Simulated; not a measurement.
# The potential across three layers of 1T-CrSe₂

Three layers of 1T-CrSe₂ between vacuum on both sides (PBE+U-D3(BJ), 18 × 18 k-points in the plane). The curve is the electrostatic potential energy of an electron, averaged over planes parallel to the surface; zero is the Fermi level.

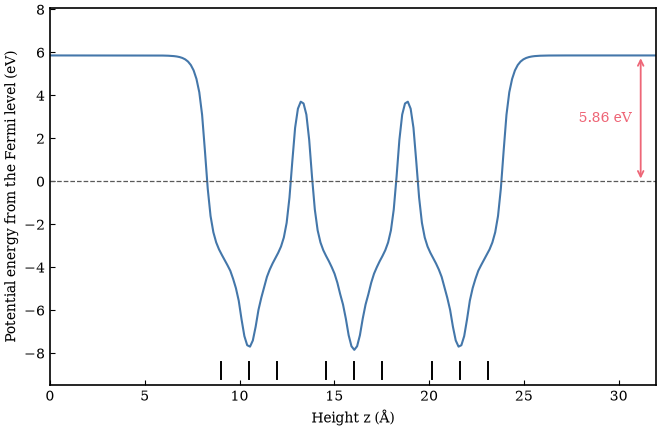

Away from the layers the potential is flat, and its height above the Fermi level is the work function: 5.86 eV on both faces. The ticks at the foot mark the nine atomic layers, 14.1 Å from the first to the last. Near the atoms the curve depends on how their cores are smoothed; only its flat parts count here. The sheet is a model: the run doesn't tell whether it can be made.

Unless a measurement is named, the values are calculated.

Measured cost: 39 s on 8 threads of AMD EPYC 9B45 (Zen 5), shared host (SCF, bands and DOS, PBE+U-D3(BJ), spin-polarised, CrSe2, 9 atoms, k-mesh 18×18×1, cutoff 420 eV).
